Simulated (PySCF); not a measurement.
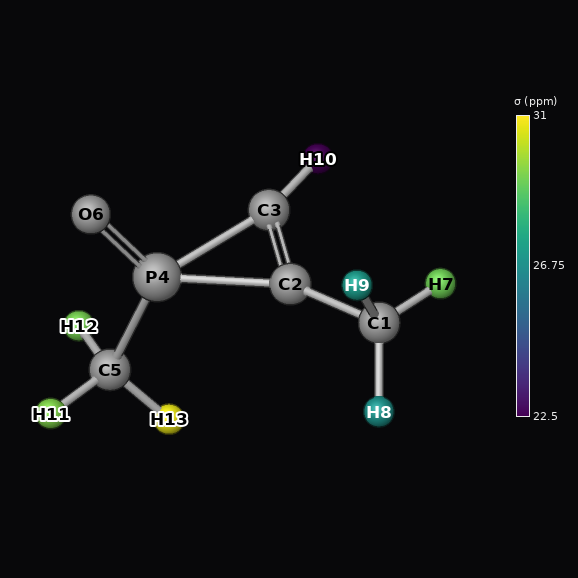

Atoms are coloured by their isotropic NMR shieldings (H only, the others grey). Geometry: a distorted geometry made from a computed GFN2-xTB structure, not a minimum. Method: GIAO PBE0/pcSseg-1 NMR shielding, non-relativistic, gas phase (PySCF 2.14.0).

Q: Which H atom is the most shielded (lowest chemical shift)?

A: H13 (30.72 ppm).

Q: Which H atom is the least shielded (highest chemical shift)?

A: H10 (22.52 ppm).

Q: How wide is the range of H shifts?

A: 8.20 ppm.

List the isotropic NMR shieldings of the H atoms.

```tsv
atom	σ (ppm)
H7	29.14
H8	26.87
H9	27.14
H10	22.52
H11	29.38
H12	29.26
H13	30.72
```

Timing: the PBE0/pcSseg-1 NMR shielding run behind this (13 atoms in its input) took 57 s of wall time on one thread (processor not recorded).
